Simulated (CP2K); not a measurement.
# C3H5FSe (SMILES C=C(F)C[SeH]): a chain of runs, part 2 of 3

CP2K 2026.2. The steps go on from the part before.

### 3 A geometry optimisation at GFN0-xTB (run 2)

molecule.xyz reads:

```xyz
10

C     -2.128977    -1.940579    -0.442925
C     -1.326354    -0.898709    -0.329870
F     -1.847549     0.321222    -0.051774
C      0.142160    -0.853290    -0.502010
Se     0.618130     0.006040    -2.239720
H     -3.190204    -1.842835    -0.304340
H     -1.737265    -2.913324    -0.672280
H      0.572836    -1.851706    -0.535748
H      0.614537    -0.257777     0.280792
H      1.809500     0.638300    -1.718920
```

gas.inp reads:

```
&GLOBAL
 PROJECT gas
 RUN_TYPE GEO_OPT
 PRINT_LEVEL LOW
&END GLOBAL

&FORCE_EVAL
 METHOD QUICKSTEP
 &DFT
  # Quickstep
  &QS
   METHOD XTB
   EPS_DEFAULT 1.0E-10
   &XTB
    GFN_TYPE 0
    CHECK_ATOMIC_CHARGES F
   &END XTB
  &END QS
  # no periodic images
  &POISSON
   PERIODIC NONE
   POISSON_SOLVER ANALYTIC
  &END POISSON
  # self-consistent field
  &SCF
   SCF_GUESS ATOMIC
   EPS_SCF 1.0E-06
   MAX_SCF 150
   ADDED_MOS 8
   &DIAGONALIZATION
    ALGORITHM STANDARD
   &END DIAGONALIZATION
   &MIXING
    METHOD DIRECT_P_MIXING
    ALPHA 0.4
   &END MIXING
   &SMEAR ON
    METHOD FERMI_DIRAC
    ELECTRONIC_TEMPERATURE [K] 300
   &END SMEAR
  &END SCF
  &PRINT
   &MOMENTS
    PERIODIC F
    REFERENCE COM
    MAX_MOMENT 1
   &END MOMENTS
   &MULLIKEN OFF
   &END MULLIKEN
   &HIRSHFELD OFF
   &END HIRSHFELD
  &END PRINT
 &END DFT
 &SUBSYS
  # box in angstrom
  &CELL
   ABC 17 15.6 14.5
   PERIODIC NONE
  &END CELL
  &TOPOLOGY
   COORD_FILE_NAME molecule.xyz
   COORD_FILE_FORMAT XYZ
   &CENTER_COORDINATES
   &END CENTER_COORDINATES
  &END TOPOLOGY
 &END SUBSYS
&END FORCE_EVAL

# ionic moves
&MOTION
 &GEO_OPT
  OPTIMIZER BFGS
  MAX_ITER 100
  MAX_FORCE 4.5E-04
  RMS_FORCE 3.0E-04
 &END GEO_OPT
 # extra output
 &PRINT
  &TRAJECTORY
   &EACH
    GEO_OPT 1
   &END EACH
  &END TRAJECTORY
  &FORCES ON
   &EACH
    GEO_OPT 1
   &END EACH
  &END FORCES
  &RESTART OFF
  &END RESTART
  &RESTART_HISTORY OFF
  &END RESTART_HISTORY
 &END PRINT
&END MOTION
```

Launch:

```sh
$ OMP_NUM_THREADS=1 cp2k.psmp gas.inp > gas.out
```

What it wrote:

```text
CP2K| version string:                                       CP2K version 2026.2
 CP2K| Input file name                                                   gas.inp

 GLOBAL| Basis set file name                                           BASIS_SET
 GLOBAL| Potential file name                                           POTENTIAL
 GLOBAL| Coordinate file name                                       molecule.xyz
 GLOBAL| Method name                                                        CP2K
 GLOBAL| Project name                                                        gas
 GLOBAL| Run type                                                        GEO_OPT
 GLOBAL| FFT library                                                       FFTW3
 GLOBAL| Diagonalization library                                       ScaLAPACK
 GLOBAL| Global print level                                                  LOW
 GLOBAL| Total number of message passing processes                             1
 GLOBAL| Number of threads for this process                                    1
 GLOBAL| CPU model name                                                  UNKNOWN

 GENERATE|  Preliminary Number of Bonds generated:                             0
 GENERATE|  Achieved consistency in connectivity generation.

 TOTAL NUMBERS AND MAXIMUM NUMBERS

  Total number of            - Atomic kinds:                                   4
                             - Atoms:                                         10
                             - Shell sets:                                    21
                             - Shells:                                        21
                             - Primitive Cartesian functions:                146
                             - Cartesian basis functions:                     36
                             - Spherical basis functions:                     35

  Maximum angular momentum of the orbital basis functions:                     2
                        added MOs                                         8    0
                        --------------------------------------------------------
                        Smear method:                                FERMI_DIRAC
                        Electronic temperature [K]:                        300.0
                        Electronic temperature [a.u.]:                  9.50E-04
                        Accuracy threshold:                             1.00E-10
                        --------------------------------------------------------
                        No outer SCF

 BFGS| Use rational function optimization for step estimation:                NO
 BFGS| Use model Hessian for initial guess:                                  YES
 BFGS| Restart Hessian:                                                       NO
 BFGS| Trust radius:                                                       0.472

 *******************************************************************************
 ***                     STARTING GEOMETRY OPTIMIZATION                      ***
 ***                                   BFGS                                  ***
 *******************************************************************************
 EEQ| Molecular solver time[s]                                             0.000

 Extrapolation method: initial_guess

 Number of electrons:                                                         30
 Number of occupied orbitals:                                                 15
 Number of molecular orbitals:                                                23

 Number of orbital functions:                                                 35
 Number of independent orbital functions:                                     35

 Diagonalization                       Time:      0.00            -16.1827559474
  Core Hamiltonian energy:                                    -16.30012474693469
  Repulsive potential energy:                                   0.16270535138769
  SRB Correction energy:                                       -0.01283368694455
  Charge equilibration energy:                                 -0.04284413388354
  Dispersion energy:                                           -0.00249241796044
  Electronic entropic energy:                                  -0.00000000000000
  Fermi energy:                                                -0.30005400744524

  Total energy:                                               -16.18275594739098

 TB_DIPOLE| Dipole type                                             non-periodic
 TB_DIPOLE| Ref. Point [Bohr]      16.98622689      16.29074612      12.88577009
 TB_DIPOLE| Moment [a.u.]           0.56979361      -0.43433889       0.39751682
 TB_DIPOLE| Moment [Debye]          1.44827076      -1.10397923       1.01038689
 TB_DIPOLE| Derivative [a.u.]       0.00000000       0.00000000       0.00000000
 EEQ| Molecular solver time[s]                                             0.000
 EEQ| Molecular solver time[s]                                             0.000

 ENERGY| Total FORCE_EVAL ( QS ) energy [hartree]            -16.182755947390984

 OPT| **************************************************************************
 OPT| Step number                                                              0
 OPT| Optimization method                                                   BFGS
 OPT| Total energy [hartree]                                      -16.1827559474
 OPT| Used time [s]                                                        0.007
 OPT| **************************************************************************
 OPT| Estimated peak process memory [MiB]                                    140

[... 38 lines left out ...]
 OPT| Total energy [hartree]                                      -16.1837395840
[... 54 lines left out ...]
 TB_DIPOLE| Moment [Debye]          1.47676493      -0.79366516       1.01723342
[... 62 lines left out ...]
 TB_DIPOLE| Ref. Point [Bohr]      16.97276129      16.30869214      12.88688297
[... 61 lines left out ...]
  Total energy:                                               -16.18400037602339
[... 61 lines left out ...]
  Electronic entropic energy:                                  -0.00000000000000
[... 62 lines left out ...]
  Charge equilibration energy:                                 -0.04258536481549
[... 62 lines left out ...]
  Repulsive potential energy:                                   0.16697616300730
[... 44 lines left out ...]
 OPT| RMS gradient is converged                                               NO
[... 60 lines left out ...]
 OPT| Maximum gradient is converged                                           NO
[... 60 lines left out ...]
 OPT| RMS step size is converged                                              NO
[... 60 lines left out ...]
 OPT| Maximum step size is converged                                          NO
[... 53 lines left out ...]
 OPT| Total energy [hartree]                                      -16.1845033240
[... 54 lines left out ...]
 TB_DIPOLE| Moment [Debye]          1.51704804      -1.07022736       0.93859829
[... 62 lines left out ...]
 TB_DIPOLE| Ref. Point [Bohr]      16.93919301      16.57953620      12.94542406
[... 61 lines left out ...]
  Total energy:                                               -16.18465668448195
[... 61 lines left out ...]
  Electronic entropic energy:                                  -0.00000000000000
[... 62 lines left out ...]
  Charge equilibration energy:                                 -0.04204498847897
[... 62 lines left out ...]
  Repulsive potential energy:                                   0.16715154562637
[... 44 lines left out ...]
 OPT| RMS gradient is converged                                              YES
[... 60 lines left out ...]
 OPT| Maximum gradient is converged                                           NO
[... 60 lines left out ...]
 OPT| RMS step size is converged                                              NO
[... 60 lines left out ...]
 OPT| Maximum step size is converged                                          NO
[... 53 lines left out ...]
 OPT| Total energy [hartree]                                      -16.1847663769
[... 54 lines left out ...]
 TB_DIPOLE| Moment [Debye]          1.56875507      -1.24279696       0.90485552
[... 62 lines left out ...]
 TB_DIPOLE| Ref. Point [Bohr]      16.90274314      16.71718976      13.01864739
[... 61 lines left out ...]
  Total energy:                                               -16.18476968465742
[... 61 lines left out ...]
  Electronic entropic energy:                                  -0.00000000000000
[... 62 lines left out ...]
  Charge equilibration energy:                                 -0.04188797569484
[... 62 lines left out ...]
  Repulsive potential energy:                                   0.16778380071962
[... 44 lines left out ...]
 OPT| RMS gradient is converged                                              YES
[... 60 lines left out ...]
 OPT| Maximum gradient is converged                                          YES
[... 60 lines left out ...]
 OPT| RMS step size is converged                                              NO
[... 60 lines left out ...]
 OPT| Maximum step size is converged                                          NO
[... 53 lines left out ...]
 OPT| Total energy [hartree]                                      -16.1847781290
[... 54 lines left out ...]
 TB_DIPOLE| Moment [Debye]          1.57141381      -1.25065262       0.88413784
[... 62 lines left out ...]
 TB_DIPOLE| Ref. Point [Bohr]      16.89618520      16.71997212      13.03109368
[... 61 lines left out ...]
  Total energy:                                               -16.18478280674534
[... 61 lines left out ...]
  Electronic entropic energy:                                  -0.00000000000000
[... 62 lines left out ...]
  Charge equilibration energy:                                 -0.04197038254689
[... 62 lines left out ...]
  Repulsive potential energy:                                   0.16768219348392
[... 44 lines left out ...]
 OPT| RMS gradient is converged                                              YES
[... 18 lines left out ...]
  Core Hamiltonian energy:                                    -16.30795327647563
  Repulsive potential energy:                                   0.16764244516114
  SRB Correction energy:                                       -0.01281096214803
  Charge equilibration energy:                                 -0.04197632587709
  Dispersion energy:                                           -0.00249689707891
  Electronic entropic energy:                                  -0.00000000000000
  Fermi energy:                                                -0.29407472572115

  Total energy:                                               -16.18478405427049

 TB_DIPOLE| Dipole type                                             non-periodic
 TB_DIPOLE| Ref. Point [Bohr]      16.89366809      16.70631328      13.02625865
 TB_DIPOLE| Moment [a.u.]           0.61904596      -0.48354941       0.34973628
 TB_DIPOLE| Moment [Debye]          1.57345773      -1.22905989       0.88894086
 TB_DIPOLE| Derivative [a.u.]       0.00000000       0.00000000       0.00000000
 EEQ| Molecular solver time[s]                                             0.000
 EEQ| Molecular solver time[s]                                             0.000

 ENERGY| Total FORCE_EVAL ( QS ) energy [hartree]            -16.184784054270494

 OPT| **************************************************************************
 OPT| Step number                                                             38
 OPT| Optimization method                                                   BFGS
 OPT| Total energy [hartree]                                      -16.1847840543
 OPT| Effective energy change [hartree]                            -0.0000001057
 OPT| Predicted energy change [hartree]                            -0.0000000895
 OPT| Scaling factor                                                0.0000000000
 OPT| Step size                                                     0.0029436053
 OPT| Trust radius                                                  0.4724315332
 OPT| Decrease in energy                                                     YES
 OPT| Used time [s]                                                        0.008
 OPT|
 OPT| Maximum step size                                             0.0029436053
 OPT| Convergence limit for maximum step size                       0.0030000000
 OPT| Maximum step size is converged                                         YES
 OPT|
 OPT| RMS step size                                                 0.0010324986
 OPT| Convergence limit for RMS step size                           0.0015000000
 OPT| RMS step size is converged                                             YES
 OPT|
 OPT| Maximum gradient                                              0.0000556137
 OPT| Convergence limit for maximum gradient                        0.0004500000
 OPT| Maximum gradient is converged                                          YES
 OPT|
 OPT| RMS gradient                                                  0.0000233300
 OPT| Convergence limit for RMS gradient                            0.0003000000
 OPT| RMS gradient is converged                                              YES
 OPT| **************************************************************************
 OPT| Estimated peak process memory after this step [MiB]                    141

 *******************************************************************************
 ***                    GEOMETRY OPTIMIZATION COMPLETED                      ***
 *******************************************************************************

 write_final_structure: Optimization converged, writing XYZ file gladly:
  gas-FINAL-1_38.xyz

 write_final_structure: Optimization converged, writing CIF file gladly:
  gas-FINAL-1_38.cif

 write_final_structure: Done!

                    Reevaluating energy at the minimum
 EEQ| Molecular solver time[s]                                             0.000

 Extrapolation method: ASPC

 Number of electrons:                                                         30
 Number of occupied orbitals:                                                 15
 Number of molecular orbitals:                                                23

 Number of orbital functions:                                                 35
 Number of independent orbital functions:                                     35

 Diagonalization                       Time:      0.00            -16.1847840543
  Core Hamiltonian energy:                                    -16.30795327647563
  Repulsive potential energy:                                   0.16764244516114
  SRB Correction energy:                                       -0.01281096214803
  Charge equilibration energy:                                 -0.04197632587709
  Dispersion energy:                                           -0.00249689707891
  Electronic entropic energy:                                  -0.00000000000000
  Fermi energy:                                                -0.29407472572115

  Total energy:                                               -16.18478405427049

 TB_DIPOLE| Dipole type                                             non-periodic
 TB_DIPOLE| Ref. Point [Bohr]      16.89366809      16.70631328      13.02625865
 TB_DIPOLE| Moment [a.u.]           0.61904596      -0.48354941       0.34973628
 TB_DIPOLE| Moment [Debye]          1.57345773      -1.22905989       0.88894086
 TB_DIPOLE| Derivative [a.u.]       0.00000000       0.00000000       0.00000000

 ENERGY| Total FORCE_EVAL ( QS ) energy [hartree]            -16.184784054270494

 MEMORY| Estimated peak process memory [MiB]                                 141

 -------------------------------------------------------------------------------
 -                                                                             -
 -                                T I M I N G                                  -
 -                                                                             -
 -------------------------------------------------------------------------------
 SUBROUTINE                       CALLS  ASD         SELF TIME        TOTAL TIME
                                MAXIMUM       AVERAGE  MAXIMUM  AVERAGE  MAXIMUM
 CP2K                                 1  1.0    0.002    0.002    0.323    0.323
 cp_geo_opt                           1  2.0    0.000    0.000    0.312    0.312
 geoopt_bfgs                          1  3.0    0.005    0.005    0.312    0.312
 cp_eval_at                          40  4.0    0.003    0.003    0.285    0.285
 qs_forces                           39  5.0    0.002    0.002    0.275    0.275
 qs_energies                         40  6.0    0.001    0.001    0.224    0.224
 init_scf_run                        40  7.0    0.000    0.000    0.107    0.107
 scf_env_initial_rho_setup           40  8.0    0.000    0.000    0.100    0.100
 wfi_extrapolate                     40  9.0    0.001    0.001    0.099    0.099
 build_gfn0_xtb_matrices             79  7.0    0.077    0.077    0.093    0.093
 dbcsr_multiply_generic             304 11.8    0.005    0.005    0.080    0.080
 cp_dbcsr_sm_fm_multiply            185 10.4    0.001    0.001    0.064    0.064
 cp_dbcsr_plus_fm_fm_t              119 10.0    0.001    0.001    0.056    0.056
 qs_energies_init_hamiltonians       40  7.0    0.000    0.000    0.052    0.052
 do_nonscf                           40  7.0    0.002    0.002    0.039    0.039
 -------------------------------------------------------------------------------

 -------------------------------------------------------------------------------
```

Run time: 0.52 s. Hardware: 1 thread of Arm Neoverse V2, shared host.

Steps, from the record of the run:

```tsv
step	energy from the first frame kept (eV)	largest force (eV/Å)
1	0.0000	0.5239
3	-0.0065	0.0447
5	-0.0081	0.1277
7	-0.0112	0.1224
9	-0.0176	0.1602
11	-0.0208	0.2816
13	-0.0237	0.0414
15	-0.0257	0.0900
17	-0.0274	0.0463
19	-0.0278	0.0330
21	-0.0279	0.0114
23	-0.0280	0.0131
25	-0.0281	0.0083
27	-0.0281	0.0122
29	-0.0282	0.0126
31	-0.0283	0.0185
33	-0.0284	0.0168
35	-0.0284	0.0092
37	-0.0284	0.0058
39	-0.0284	0.0030
```

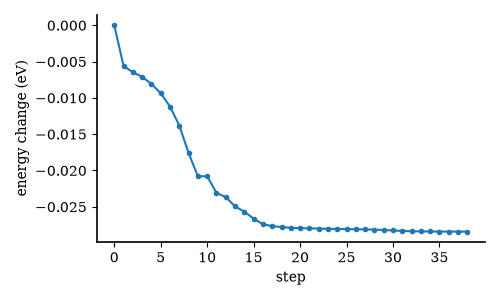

Energy along the run.

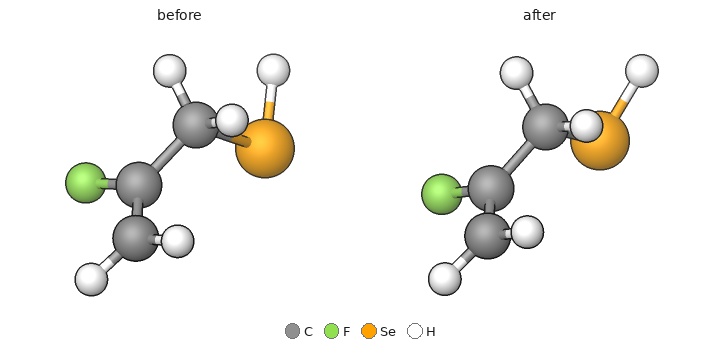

Before and after, at one scale.

After the run. Bond lengths: C1–C2 1.316 Å, C2–F3 1.326 Å, C2–C4 1.475 Å, C4–Se5 1.972 Å, C1–H6 1.079 Å, C1–H7 1.078 Å, C4–H8 1.086 Å, C4–H9 1.088 Å, Se5–H10 1.454 Å. Some angles: C1–C2–F3 119.8°, C1–C2–C4 127.6°, F3–C2–C4 112.5°, C2–C4–Se5 110.6°, C2–C1–H6 121.9°, C2–C1–H7 120.7°, C2–C4–H8 110.2°, C2–C4–H9 110.3°, Se5–C4–H8 108.7°, Se5–C4–H9 106.9°.

(Part 2 of 3 ends here.)
